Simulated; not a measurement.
## Atomic calculation for Sc⁺

The scandium ion Sc⁺ in the configuration [Ar] 3d0.5 4s1 5s0.5 (3d: 0.5 up, 0 down, 4s: 1 up, 0 down, 5s: 0.5 up, 0 down). Computed at this level: scalar-relativistic Kohn-Sham, r2SCAN, spin-polarised, spherical densities, finite nucleus (the in-house radial solver).

The input:
```
Z 21
configuration [Ar] 3d0.5 4s1 5s0.5
relativity scalar-relativistic
functional r2scan,r2scan
spin polarised
nucleus finite rms 3.5459 fm
c 137.035999084
```

Energies in input and log are in hartree, lengths in bohr (the nuclear radius in fm).

Launched within a batch (the task file carries these settings):
```bash
python <driver script> task.json out
```

Output:
```
1s      1   1.0000        -162.73707672
2s      1   1.0000         -18.14489140
2p      1   3.0000         -14.89160450
3s      1   1.0000          -2.53784870
3p      1   3.0000          -1.70928398
3d      1   0.5000          -0.51313118
4s      1   1.0000          -0.45623425
5s      1   0.5000          -0.15424532
1s      2   1.0000        -162.73557477
2s      2   1.0000         -18.13737255
2p      2   3.0000         -14.88517287
3s      2   1.0000          -2.51117404
3p      2   3.0000          -1.68148821
3d      2   0.0000          -0.46484502
4s      2   0.0000          -0.33099544
5s      2   0.0000          -0.08653635
Etot -763.860518983267
Ekin 769.7201831308237
Encl -1805.9833847249597
Eh 311.161685334197
Exc -38.75900272332801
err 1.8760817376931009e-06
it 22
```

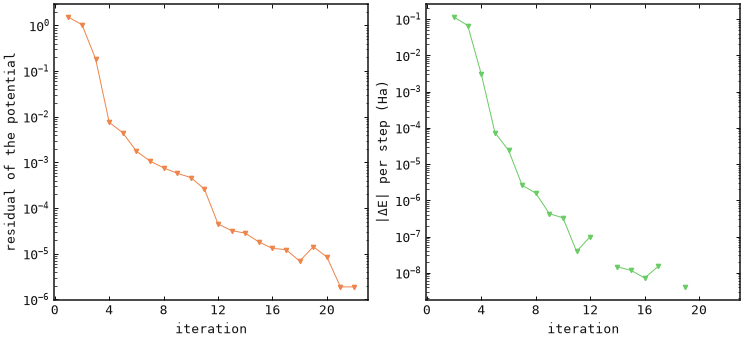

Fig. 1: Convergence: residual of the potential and change of the energy from step to step (the smallest changes aren't drawn) against the iteration. The residual comes down, with one marked jump up, by a factor of about 2, at step 19. It goes from 1.5 to 1.9×10⁻⁶ in 22 steps.

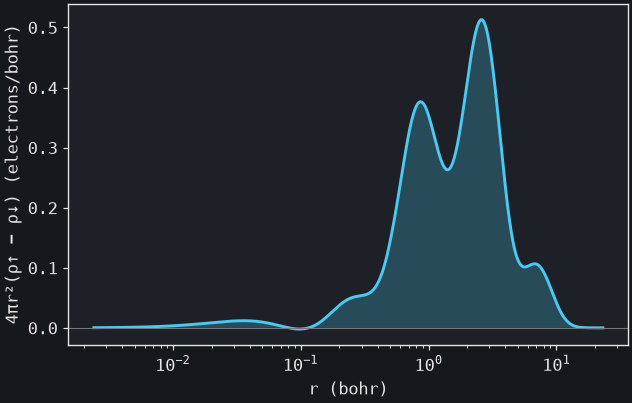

Fig. 2: The radial spin density. The curve integrates to 2 unpaired electrons, held by 3d (+0.5), 4s (+1) and 5s (+0.5). Its largest value, 0.513 electrons/bohr, lies near r = 2.6 bohr. Regions of the opposite sign are negligible.

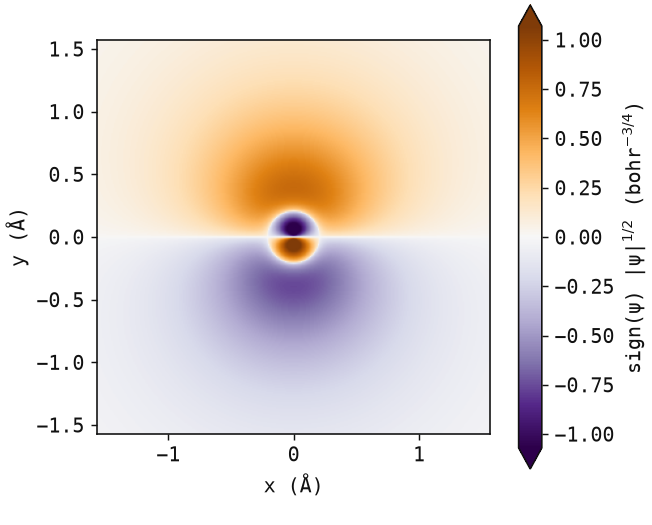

Fig. 3: One occupied orbital of up spin is shown. In the xy plane through the nucleus, the colour gives the signed square root of ψ. (1 bohr = 0.529 Å.) The radial function comes from the spherical calculation and is multiplied by a real spherical harmonic; the overall sign is chosen so that the largest lobe of P(r) is positive; at the scalar-relativistic level it is the large component. It is 3p(y) of up spin. It has the nodal plane xz and 1 radial node, at r = 0.393 bohr. The outermost maximum of P² lies at 0.964 bohr, ⟨r⟩ = 1.16 bohr, 90 % of the charge lies within 1.77 bohr, and the eigenvalue is −46.5 eV, with 3 electrons in the shell for this spin.

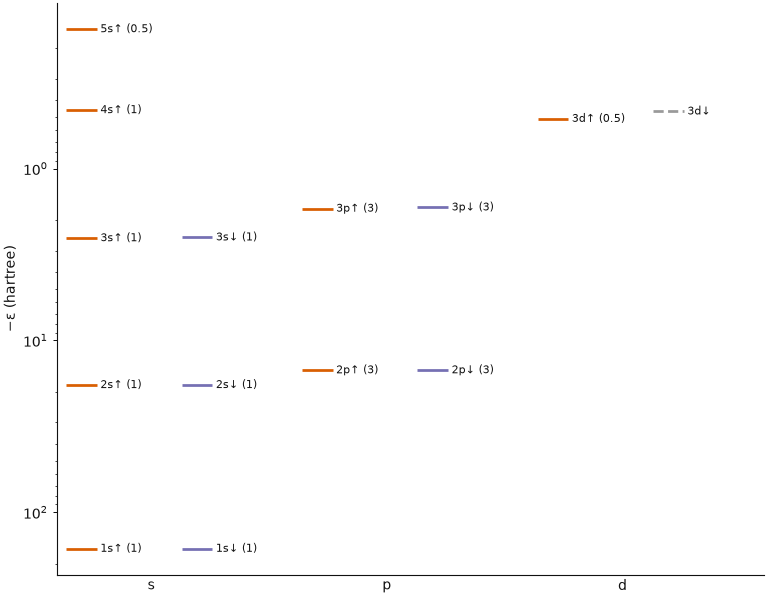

Fig. 4: The occupied levels and a few empty ones, on a logarithmic scale of binding energy, are drawn by angular momentum (occupations in brackets, up spins at the left of each column and down spins at the right, empty levels dashed). The highest occupied level is 5s up at −0.154 hartree. The highest 7 occupied levels, from the top down, are 5s up (−0.154 hartree), 4s up (−0.456 hartree), 3d up (−0.513 hartree), 3p down (−1.68 hartree), 3p up (−1.71 hartree), 3s down (−2.51 hartree), 3s up (−2.54 hartree). The lowest empty level drawn is 3d down at −0.465 hartree. The largest exchange splitting (down less up) among the shells drawn in both spins is that of 3d, 0.0483 hartree. The order isn't aufbau: the empty 3d down level lies under the highest occupied one.

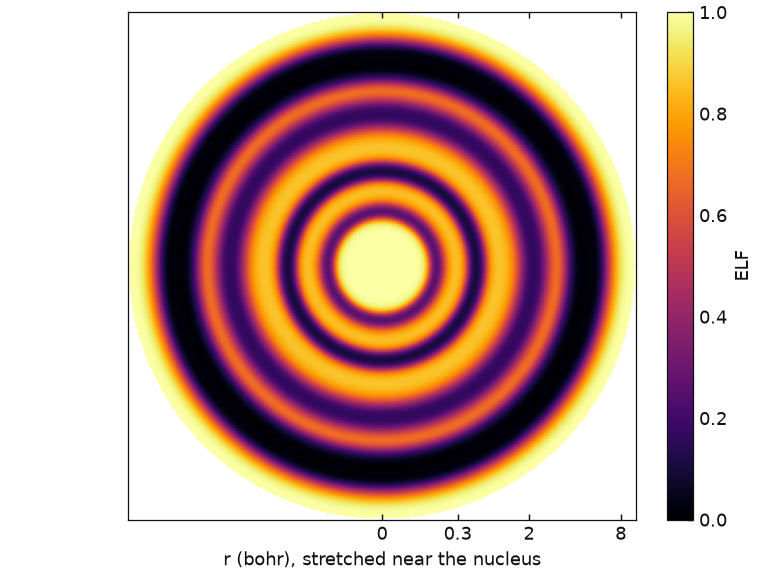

Fig. 5: The electron localisation function as a disc about the nucleus, with the radius drawn as r to the power 0.35. Rings of low ELF, its minima, lie near r = 0.0033, 0.12, 0.57, 2.2, 5.0 and 5.6 bohr and part the shells. Its maxima away from the nucleus lie near 0.0036 bohr (1.00), 0.29 bohr (0.85), 1.1 bohr (0.86), 3.3 bohr (0.68) and 5.4 bohr (0.02).

Summary:

- outcome: converged
- total energy: −763.860519 hartree
- kinetic energy: 769.720183 hartree
- electron–nucleus energy: −1805.9834 hartree
- Hartree energy: 311.161685 hartree
- exchange–correlation energy: −38.759003 hartree
- radius at density 0.001 e/bohr³: 4.11 bohr
- SCF iterations: 22
- hardware: 1 CPU thread, shared host

The run behind this needed 0.32 s on one thread (processor not recorded).
